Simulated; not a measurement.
# Al/MgO/Ti, plane by plane

A film of MgO between Al and Ti, with empty space beyond the electrodes. The atoms were relaxed with PBE.

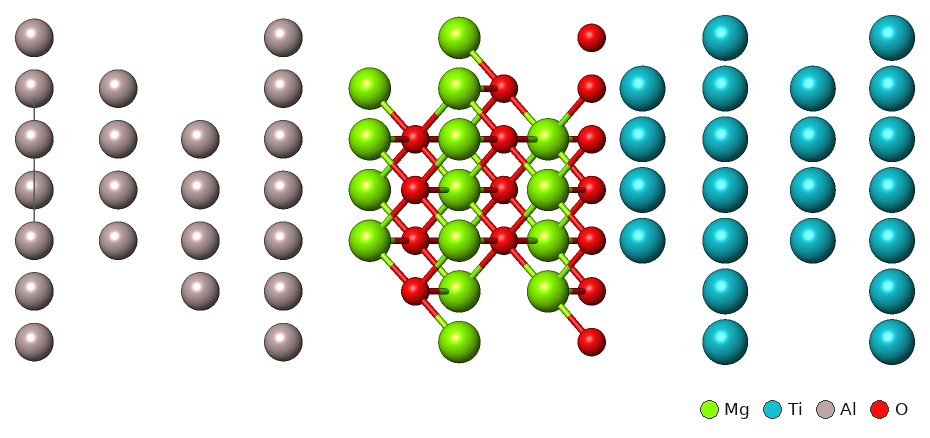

MgO has the rock-salt structure here. Left to right the picture shows four planes of Al, six planes that each hold Mg or O, and four planes of Ti. From its first to its last plane the MgO film measures 6.25 Å. Next to it the electrodes' nearest planes stand 2.44 Å away on the left and 1.43 Å on the right. To share one net in the plane, the materials are stretched (+) or compressed (−) along the interface: MgO by −4.9 % and Ti by −2.5 %.

| plane | atoms | distance to the next (Å) |
| --- | --- | --- |
| 1 | 1 Al | 2.36 |
| 2 | 1 Al | 2.32 |
| 3 | 1 Al | 2.34 |
| 4 | 1 Al | 2.44 |
| 5 | 1 Mg | 1.28 |
| 6 | 1 O | 1.24 |
| 7 | 1 Mg | 1.25 |
| 8 | 1 O | 1.25 |
| 9 | 1 Mg | 1.23 |
| 10 | 1 O | 1.43 |
| 11 | 1 Ti | 2.33 |
| 12 | 1 Ti | 2.47 |
| 13 | 1 Ti | 2.23 |
| 14 | 1 Ti |  |

Run time: 30 s on 4 threads of Arm Neoverse V2, shared host (relaxation of atoms, PBE, Mg3Ti4Al4O3, 14 atoms, k-mesh 12×12×1, cutoff 420 eV).
